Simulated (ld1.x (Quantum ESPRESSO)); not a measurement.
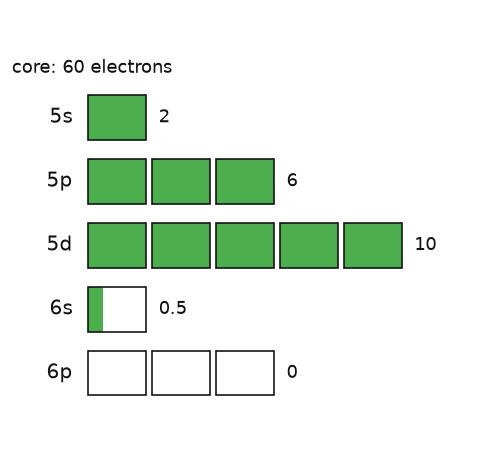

Fig. 1: The valence shells of the reference configuration: a box for each of the 2l + 1 orbitals, shaded by the share of the shell that is filled, with the electron count at the right.

# Pseudopotential generation: Au (part 1 of 2)

System: gold (Au, Z = 79), core [Kr] 4d10 4f14, reference valence 5s2 5p6 5d10 6s0.5 6p0 (an ion of charge +0.5), valence charge 19.
Method: TM potential, Wu–Cohen, scalar-relativistic, made with ld1.x (Quantum ESPRESSO) 7.5.

Results in brief:

- outcome: generated; the pseudo-atom misses its reference levels by up to 0.29 eV (6s, which has no pseudo-wave of its own)
- reference test: the pseudo-atom misses its own reference levels by up to 0.29 eV
- cutoffs needed: 110 Ry and 200 Ry (the cutoffs, on a coarse ladder, from which the occupation-weighted sum of valence levels, in a spherical-Bessel basis at the reference potential, stays within 10 and 1 mRy of its value at 400 Ry); ghost states and empty shells don't enter this sum
- ghost test: no ghost state below the valence levels in the s, p, d, f channels (spherical-Bessel basis up to 400 Ry, 20 bohr box)
- largest excitation error: -606 meV (all-electron minus pseudo) for 5s2 5p6 5d7 6s0 6p0, out of 7 test configurations
- range over which the phases arctan(r u′/u) at the test radius agree within 0.05 rad (a looser test near the poles than one of phase shifts): s: up to about -0.8 Ry; p: up to about 0.6 Ry; d: up to about 4.7 Ry; f: between about -6.2 and 2.4 Ry
- hardware: 1 CPU thread, shared host
- wall time: 2.2 s

Notes:

An excitation error of 606 meV in its own tests makes this a poorly transferable potential.

Input:
```
 &input
   title='Au', zed=79., rel=1, dft='WC', iswitch=3,
   config='[Xe] 4f14 5d10 5f-2 6s0.5 6p0',
   nld=4, rlderiv=1.95, eminld=-10.0, emaxld=5.0, deld=0.04
 /
 &inputp
   pseudotype=2, tm=.true., lloc=-2, rcloc=1.10,
   nlcc=.true., rcore=1.25,
   file_pseudopw='Au.UPF', file_wfcaegen='ae.wfc', file_wfcncgen='nc.wfc', file_beta='beta', file_chi='chi'
 /
4
5S  1  0   2.00   0.00  1.20  1.20  0.0
5P  2  1   6.00   0.00  1.60  1.60  0.0
5D  3  2  10.00   0.00  1.80  1.80  0.0
5F  4  3  -2.00   0.05  1.35  1.35  0.0
 &test
   configts(1)='5s2 5p6 5d10 6s0.5 6p0'
 /
```

Input of the test run:
```
 &input
   title='Au', zed=79., rel=1, dft='WC', iswitch=2,
   config='[Xe] 4f14 5d10 5f-2 6s0.5 6p0'
 /
 &test
   file_pseudo='Au.UPF', nconf=8,
   configts(1)='5s2 5p6 5d10 6s0.5 6p0',
   configts(2)='5s2 5p6 5d10 6s1 6p0',
   configts(3)='5s2 5p6 5d10 6s0 6p0',
   configts(4)='5s2 5p6 5d9 6s0 6p0',
   configts(5)='5s2 5p5 5d10 6s1 6p0',
   configts(6)='5s1 5p6 5d10 6s1 6p0',
   configts(7)='5s2 5p6 5d7 6s0 6p0',
   configts(8)='5s2 5p6 5d10 6s0 6p1'
 /
```

Command:
```bash
ld1.x < Au.in > Au.out
```

Log:
```
     Program LD1 v.7.5
     --------------------------- All-electron run ----------------------------

     Au
     scalar relativistic calculation

     atomic number is 79.00
     dft =WC   lsd =0 sic =0 latt =0  beta=0.20 tr2=1.0E-14
     Exchange-correlation= WC
                           (   1   4  11   4   0   0   0)
     mesh =1279 r(mesh) = 100.03820 a.u. xmin = -7.00 dx = 0.01250
     1 Ry =  13.60569312 eV, c = 137.03599908

     n l     nl                  e(Ry)          e(Ha)          e(eV)
     1 0     1S 1( 2.00)     -5937.6562     -2968.8281    -80785.9286
     2 0     2S 1( 2.00)     -1047.8492      -523.9246    -14256.7144
     2 1     2P 1( 6.00)      -905.8782      -452.9391    -12325.1002
     3 0     3S 1( 2.00)      -247.5375      -123.7688     -3367.9193
     3 1     3P 1( 6.00)      -206.3663      -103.1832     -2807.7569
     4 0     4S 1( 2.00)       -53.9500       -26.9750      -734.0268
     4 1     4P 1( 6.00)       -40.4512       -20.2256      -550.3660
     3 2     3D 1(10.00)      -162.3951       -81.1975     -2209.4977
     5 0     5S 1( 2.00)        -8.2726        -4.1363      -112.5538
     5 1     5P 1( 6.00)        -4.6998        -2.3499       -63.9436
     4 2     4D 1(10.00)       -24.2510       -12.1255      -329.9521
     4 3     4F 1(14.00)        -6.2676        -3.1338       -85.2753
     5 2     5D 1(10.00)        -0.8078        -0.4039       -10.9912
     6 0     6S 1( 0.50)        -0.6919        -0.3459        -9.4135
     6 1     6P 1( 0.00)        -0.2560        -0.1280        -3.4827

     final scf error:  7.6E-15 reached in  29 iterations

     Etot =  -38020.954304 Ry,  -19010.477152 Ha, -517301.436497 eV

     Ekin =   42551.214422 Ry,   21275.607211 Ha,  578938.765440 eV
     Encl =  -94599.281465 Ry,  -47299.640733 Ha,-1287088.793270 eV
     Eh   =   14748.971404 Ry,    7374.485702 Ha,  200669.978807 eV
     Exc  =    -721.858665 Ry,    -360.929333 Ha,   -9821.387474 eV

     normalization and overlap integrals

     s(1S/1S) =  1.000000  <r> =   0.0169  <r2> =    0.0004  r(max) =   0.0104
     s(2S/2S) =  1.000000  <r> =   0.0711  <r2> =    0.0060  r(max) =   0.0604
     s(2P/2P) =  1.000000  <r> =   0.0642  <r2> =    0.0050  r(max) =   0.0501
     s(3S/3S) =  1.000000  <r> =   0.1838  <r2> =    0.0387  r(max) =   0.1704
     s(3P/3P) =  1.000000  <r> =   0.1851  <r2> =    0.0397  r(max) =   0.1683
     s(4S/4S) =  1.000000  <r> =   0.4070  <r2> =    0.1870  r(max) =   0.3841
     s(4P/4P) =  1.000000  <r> =   0.4336  <r2> =    0.2137  r(max) =   0.4038
     s(3D/3D) =  1.000000  <r> =   0.1677  <r2> =    0.0329  r(max) =   0.1378
     s(5S/5S) =  1.000000  <r> =   0.9267  <r2> =    0.9640  r(max) =   0.8441
     s(5P/5P) =  1.000000  <r> =   1.0731  <r2> =    1.3041  r(max) =   0.9565
     s(4D/4D) =  1.000000  <r> =   0.4584  <r2> =    0.2428  r(max) =   0.4088
     s(4F/4F) =  1.000000  <r> =   0.4987  <r2> =    0.3016  r(max) =   0.3746
     s(5D/5D) =  1.000000  <r> =   1.5963  <r2> =    3.0605  r(max) =   1.2129
     s(6S/6S) =  1.000000  <r> =   2.7187  <r2> =    8.4496  r(max) =   2.2661
     s(6P/6P) =  1.000000  <r> =   4.0817  <r2> =   19.4518  r(max) =   3.1758

     ------------------------ End of All-electron run ------------------------

     --------------------- Generating NC pseudopotential ---------------------

      Generating local potential from pseudized AE potential:
      Matching radius rcloc =   1.1000
      Enforcing V''(0)=0 (lloc=-2)

      Local pseudo, rcloc= 1.111 Estimated cut-off energy=    25.66 Ry

      Computing core charge for nlcc:

       r > 1.26 : true rho core
       r < 1.26 : rho core = a sin(br)/r    a=   1.64  b=   2.20

      Integrated core pseudo-charge :   1.61

      Wfc   5S  rcut= 1.198  Using Troullier-Martins method

      Wfc   5P  rcut= 1.617  Using Troullier-Martins method

      Wfc   5D  rcut= 1.787  Using Troullier-Martins method

      Wfc   5F  rcut= 1.357  Using Troullier-Martins method

     ------------------- End of pseudopotential generation -------------------

     --------------------------- All-electron run ----------------------------

     Au
     scalar relativistic calculation

     atomic number is 79.00
     dft =WC   lsd =0 sic =0 latt =0  beta=0.20 tr2=1.0E-14
     Exchange-correlation= WC
                           (   1   4  11   4   0   0   0)
     mesh =1279 r(mesh) = 100.03820 a.u. xmin = -7.00 dx = 0.01250
     1 Ry =  13.60569312 eV, c = 137.03599908

     n l     nl                  e(Ry)          e(Ha)          e(eV)
     1 0     1S 1( 2.00)     -5937.6562     -2968.8281    -80785.9286
     2 0     2S 1( 2.00)     -1047.8492      -523.9246    -14256.7144
     2 1     2P 1( 6.00)      -905.8782      -452.9391    -12325.1002
     3 0     3S 1( 2.00)      -247.5375      -123.7688     -3367.9193
     3 1     3P 1( 6.00)      -206.3663      -103.1832     -2807.7569
     4 0     4S 1( 2.00)       -53.9500       -26.9750      -734.0268
     4 1     4P 1( 6.00)       -40.4512       -20.2256      -550.3660
     3 2     3D 1(10.00)      -162.3951       -81.1975     -2209.4977
     5 0     5S 1( 2.00)        -8.2726        -4.1363      -112.5538
     5 1     5P 1( 6.00)        -4.6998        -2.3499       -63.9436
     4 2     4D 1(10.00)       -24.2510       -12.1255      -329.9521
     4 3     4F 1(14.00)        -6.2676        -3.1338       -85.2753
     5 2     5D 1(10.00)        -0.8078        -0.4039       -10.9912
     6 0     6S 1( 0.50)        -0.6919        -0.3459        -9.4135
     6 1     6P 1( 0.00)        -0.2560        -0.1280        -3.4827

     final scf error:  7.6E-15 reached in  29 iterations

     Etot =  -38020.954304 Ry,  -19010.477152 Ha, -517301.436497 eV

     Ekin =   42551.214422 Ry,   21275.607211 Ha,  578938.765440 eV
     Encl =  -94599.281465 Ry,  -47299.640733 Ha,-1287088.793270 eV
     Eh   =   14748.971404 Ry,    7374.485702 Ha,  200669.978807 eV
     Exc  =    -721.858665 Ry,    -360.929333 Ha,   -9821.387474 eV

     normalization and overlap integrals

     s(1S/1S) =  1.000000  <r> =   0.0169  <r2> =    0.0004  r(max) =   0.0104
     s(2S/2S) =  1.000000  <r> =   0.0711  <r2> =    0.0060  r(max) =   0.0604
     s(2P/2P) =  1.000000  <r> =   0.0642  <r2> =    0.0050  r(max) =   0.0501
     s(3S/3S) =  1.000000  <r> =   0.1838  <r2> =    0.0387  r(max) =   0.1704
     s(3P/3P) =  1.000000  <r> =   0.1851  <r2> =    0.0397  r(max) =   0.1683
     s(4S/4S) =  1.000000  <r> =   0.4070  <r2> =    0.1870  r(max) =   0.3841
     s(4P/4P) =  1.000000  <r> =   0.4336  <r2> =    0.2137  r(max) =   0.4038
     s(3D/3D) =  1.000000  <r> =   0.1677  <r2> =    0.0329  r(max) =   0.1378
     s(5S/5S) =  1.000000  <r> =   0.9267  <r2> =    0.9640  r(max) =   0.8441
     s(5P/5P) =  1.000000  <r> =   1.0731  <r2> =    1.3041  r(max) =   0.9565
     s(4D/4D) =  1.000000  <r> =   0.4584  <r2> =    0.2428  r(max) =   0.4088
     s(4F/4F) =  1.000000  <r> =   0.4987  <r2> =    0.3016  r(max) =   0.3746
     s(5D/5D) =  1.000000  <r> =   1.5963  <r2> =    3.0605  r(max) =   1.2129
     s(6S/6S) =  1.000000  <r> =   2.7187  <r2> =    8.4496  r(max) =   2.2661
     s(6P/6P) =  1.000000  <r> =   4.0817  <r2> =   19.4518  r(max) =   3.1758

     ------------------------ End of All-electron run ------------------------

     Computing logarithmic derivative in   1.93832
     Computing logarithmic derivative in   1.93832
     Computing the partial wave expansion
     R is outside the sphere for l=    0 j= 0.00
     R is outside the sphere for l=    1 j= 0.00
     R is outside the sphere for l=    2 j= 0.00
     R is outside the sphere for l=    3 j= 0.00

     ---------------------- Testing the pseudopotential ----------------------

     Au
     scalar relativistic calculation

     atomic number is 79.00   valence charge is 19.00
     dft =WC   lsd =0 sic =0 latt =0  beta=0.20 tr2=1.0E-14
     mesh =1279 r(mesh) = 100.03820 xmin = -7.00 dx = 0.01250

     n l     nl             e AE (Ry)        e PS (Ry)    De AE-PS (Ry)
     1 0     5S   1( 2.00)       -8.27255       -8.27259        0.00004
     2 1     5P   1( 6.00)       -4.69977       -4.69977        0.00000
     3 2     5D   1(10.00)       -0.80784       -0.80784        0.00000
     2 0     6S   1( 0.50)       -0.69188       -0.71293        0.02105  !
     3 1     6P   1( 0.00)       -0.25598       -0.26283        0.00686  !

     eps = 6.3E-15  iter = 21

     Etot =  -38020.954304 Ry,  -19010.477152 Ha, -517301.436497 eV
     Etotps =  -275.199465 Ry,    -137.599733 Ha,   -3744.279475 eV

     Ekin =      86.116384 Ry,      43.058192 Ha,    1171.673088 eV
     Encl =    -587.845874 Ry,    -293.922937 Ha,   -7998.050567 eV
     Ehrt =     227.730693 Ry,     113.865346 Ha,    3098.433920 eV
     Ecxc =     -27.876850 Ry,     -13.938425 Ha,    -379.283864 eV
     (Ecc =      -1.101758 Ry,      -0.550879 Ha,     -14.990183 eV)
     Epseu=      26.676182 Ry,      13.338091 Ha,     362.947949 eV

     ---------------------- End of pseudopotential test ----------------------
```

Output of the test run (extracts):
```
     ---------------------- Testing the pseudopotential ----------------------

     Au
     scalar relativistic calculation

     atomic number is 79.00   valence charge is 19.00
     dft =WC   lsd =0 sic =0 latt =0  beta=0.20 tr2=1.0E-14
     mesh =1279 r(mesh) = 100.03820 xmin = -7.00 dx = 0.01250

     n l     nl             e AE (Ry)        e PS (Ry)    De AE-PS (Ry)
     1 0     5S   1( 2.00)       -8.27255       -8.27259        0.00004
     2 1     5P   1( 6.00)       -4.69977       -4.69977        0.00000
     3 2     5D   1(10.00)       -0.80784       -0.80784        0.00000
     2 0     6S   1( 0.50)       -0.69188       -0.71293        0.02105  !
     3 1     6P   1( 0.00)       -0.25598       -0.26283        0.00686  !

     eps = 5.7E-15  iter = 22

     Etot =  -38020.954304 Ry,  -19010.477152 Ha, -517301.436497 eV
     Etotps =  -275.199469 Ry,    -137.599735 Ha,   -3744.279524 eV

     Ekin =      86.116380 Ry,      43.058190 Ha,    1171.673045 eV
     Encl =    -587.845876 Ry,    -293.922938 Ha,   -7998.050587 eV
     Ehrt =     227.730694 Ry,     113.865347 Ha,    3098.433938 eV
     Ecxc =     -27.876850 Ry,     -13.938425 Ha,    -379.283866 eV
     (Ecc =      -1.101758 Ry,      -0.550879 Ha,     -14.990183 eV)
     Epseu=      26.676182 Ry,      13.338091 Ha,     362.947945 eV

     ---------------------- End of pseudopotential test ----------------------

     ---------------------- Testing the pseudopotential ----------------------

     Au
     scalar relativistic calculation

     atomic number is 79.00   valence charge is 19.00
     dft =WC   lsd =0 sic =0 latt =0  beta=0.20 tr2=1.0E-14
     mesh =1279 r(mesh) = 100.03820 xmin = -7.00 dx = 0.01250

     n l     nl             e AE (Ry)        e PS (Ry)    De AE-PS (Ry)
     1 0     5S   1( 2.00)       -7.97070       -7.96322       -0.00748  !
     2 1     5P   1( 6.00)       -4.39588       -4.38905       -0.00683  !
     3 2     5D   1(10.00)       -0.50680       -0.50115       -0.00565  !
     2 0     6S   1( 1.00)       -0.42655       -0.44016        0.01361  !
     3 1     6P   1( 0.00)       -0.05076       -0.05092        0.00017

     eps = 8.5E-15  iter = 20

     Etot =  -38021.233085 Ry,  -19010.616542 Ha, -517305.229509 eV
     Etotps =  -275.486999 Ry,    -137.743500 Ha,   -3748.191572 eV
     dEtot_ae =      -0.278781 Ry
     dEtot_ps =      -0.287530 Ry,   Delta E=       0.008749 Ry

     Ekin =      85.945525 Ry,      42.972762 Ha,    1169.348436 eV
     Encl =    -593.691634 Ry,    -296.845817 Ha,   -8077.586175 eV
     Ehrt =     233.542763 Ry,     116.771381 Ha,    3177.511163 eV
     Ecxc =     -28.085466 Ry,     -14.042733 Ha,    -382.122235 eV
     (Ecc =      -1.101758 Ry,      -0.550879 Ha,     -14.990183 eV)
     Epseu=      26.801813 Ry,      13.400906 Ha,     364.657240 eV

     ---------------------- End of pseudopotential test ----------------------

     ---------------------- Testing the pseudopotential ----------------------

     Au
     scalar relativistic calculation

     atomic number is 79.00   valence charge is 19.00
     dft =WC   lsd =0 sic =0 latt =0  beta=0.20 tr2=1.0E-14
     mesh =1279 r(mesh) = 100.03820 xmin = -7.00 dx = 0.01250

     n l     nl             e AE (Ry)        e PS (Ry)    De AE-PS (Ry)
     1 0     5S   1( 2.00)       -8.59685       -8.60518        0.00833  !
     2 1     5P   1( 6.00)       -5.02598       -5.03345        0.00746  !
     3 2     5D   1(10.00)       -1.12898       -1.13513        0.00615  !
     2 0     6S   1( 0.00)       -0.97251       -1.00161        0.02910  !
     3 1     6P   1( 0.00)       -0.48610       -0.50090        0.01480  !

     eps = 2.6E-16  iter = 16

     Etot =  -38020.538930 Ry,  -19010.269465 Ha, -517295.785058 eV
     Etotps =  -274.771424 Ry,    -137.385712 Ha,   -3738.455672 eV
     dEtot_ae =       0.415373 Ry
     dEtot_ps =       0.428045 Ry,   Delta E=      -0.012672 Ry

     Ekin =      86.255802 Ry,      43.127901 Ha,    1173.569973 eV
     Encl =    -581.552657 Ry,    -290.776328 Ha,   -7912.426982 eV
     Ehrt =     221.657289 Ry,     110.828644 Ha,    3015.801048 eV
     Ecxc =     -27.653022 Ry,     -13.826511 Ha,    -376.238534 eV
     (Ecc =      -1.101758 Ry,      -0.550879 Ha,     -14.990183 eV)
     Epseu=      26.521164 Ry,      13.260582 Ha,     360.838823 eV

     ---------------------- End of pseudopotential test ----------------------

     ---------------------- Testing the pseudopotential ----------------------

     Au
     scalar relativistic calculation

     atomic number is 79.00   valence charge is 19.00
     dft =WC   lsd =0 sic =0 latt =0  beta=0.20 tr2=1.0E-14
     mesh =1279 r(mesh) = 100.03820 xmin = -7.00 dx = 0.01250

     n l     nl             e AE (Ry)        e PS (Ry)    De AE-PS (Ry)
     1 0     5S   1( 2.00)       -9.56180       -9.57192        0.01013  !
     2 1     5P   1( 6.00)       -5.97827       -5.98796        0.00969  !
     3 2     5D   1( 9.00)       -2.01180       -2.02105        0.00925  !
     2 0     6S   1( 0.00)       -1.67349       -1.71558        0.04209  !
     3 1     6P   1( 0.00)       -1.06605       -1.09399        0.02794  !

     eps = 2.4E-17  iter = 11

     Etot =  -38018.977537 Ry,  -19009.488769 Ha, -517274.541219 eV
     Etotps =  -273.201991 Ry,    -136.600996 Ha,   -3717.102452 eV
     dEtot_ae =       1.976766 Ry
     dEtot_ps =       1.997478 Ry,   Delta E=      -0.020711 Ry

     Ekin =      84.667009 Ry,      42.333505 Ha,    1151.953349 eV
     Encl =    -563.018395 Ry,    -281.509198 Ha,   -7660.255507 eV
     Ehrt =     205.318178 Ry,     102.659089 Ha,    2793.496121 eV
     Ecxc =     -26.725377 Ry,     -13.362688 Ha,    -363.617276 eV
     (Ecc =      -1.101758 Ry,      -0.550879 Ha,     -14.990183 eV)
     Epseu=      26.556593 Ry,      13.278297 Ha,     361.320861 eV

     ---------------------- End of pseudopotential test ----------------------

     ---------------------- Testing the pseudopotential ----------------------

     Au
     scalar relativistic calculation

     atomic number is 79.00   valence charge is 19.00
     dft =WC   lsd =0 sic =0 latt =0  beta=0.20 tr2=1.0E-14
     mesh =1279 r(mesh) = 100.03820 xmin = -7.00 dx = 0.01250

     n l     nl             e AE (Ry)        e PS (Ry)    De AE-PS (Ry)
     1 0     5S   1( 2.00)       -8.97492       -8.97438       -0.00053
     2 1     5P   1( 5.00)       -5.36622       -5.36587       -0.00035
     3 2     5D   1(10.00)       -1.36743       -1.36245       -0.00498
     2 0     6S   1( 1.00)       -1.07220       -1.09996        0.02776  !
     3 1     6P   1( 0.00)       -0.54126       -0.55412        0.01286  !

     eps = 1.5E-15  iter = 16

     Etot =  -38016.371439 Ry,  -19008.185719 Ha, -517239.083447 eV
     Etotps =  -270.623186 Ry,    -135.311593 Ha,   -3682.016022 eV
     dEtot_ae =       4.582865 Ry
     dEtot_ps =       4.576283 Ry,   Delta E=       0.006582 Ry

     Ekin =      86.872878 Ry,      43.436439 Ha,    1181.965725 eV
     Encl =    -573.109347 Ry,    -286.554674 Ha,   -7797.549904 eV
     Ehrt =     216.600144 Ry,     108.300072 Ha,    2946.995090 eV
     Ecxc =     -27.067511 Ry,     -13.533755 Ha,    -368.272243 eV
     (Ecc =      -1.101758 Ry,      -0.550879 Ha,     -14.990183 eV)
     Epseu=      26.080649 Ry,      13.040325 Ha,     354.845311 eV

     ---------------------- End of pseudopotential test ----------------------

     ---------------------- Testing the pseudopotential ----------------------

     Au
     scalar relativistic calculation

     atomic number is 79.00   valence charge is 19.00
     dft =WC   lsd =0 sic =0 latt =0  beta=0.20 tr2=1.0E-14
     mesh =1279 r(mesh) = 100.03820 xmin = -7.00 dx = 0.01250

     n l     nl             e AE (Ry)        e PS (Ry)    De AE-PS (Ry)
     1 0     5S   1( 1.00)       -9.02538       -9.02228       -0.00309
     2 1     5P   1( 6.00)       -5.40261       -5.40230       -0.00031
     3 2     5D   1(10.00)       -1.38062       -1.37453       -0.00608  !
     2 0     6S   1( 1.00)       -1.07020       -1.09961        0.02941  !
     3 1     6P   1( 0.00)       -0.53959       -0.55334        0.01375  !

     eps = 1.0E-15  iter = 14

     Etot =  -38012.756596 Ry,  -19006.378298 Ha, -517189.901008 eV
     Etotps =  -267.008909 Ry,    -133.504454 Ha,   -3632.841274 eV
     dEtot_ae =       8.197707 Ry
     dEtot_ps =       8.190560 Ry,   Delta E=       0.007147 Ry

     Ekin =      89.454875 Ry,      44.727437 Ha,    1217.095576 eV
     Encl =    -571.455207 Ry,    -285.727604 Ha,   -7775.044183 eV
     Ehrt =     216.203963 Ry,     108.101981 Ha,    2941.604770 eV
     Ecxc =     -27.030986 Ry,     -13.515493 Ha,    -367.775305 eV
     (Ecc =      -1.101758 Ry,      -0.550879 Ha,     -14.990183 eV)
     Epseu=      25.818447 Ry,      12.909224 Ha,     351.277868 eV
```

(Continued in part 2.)
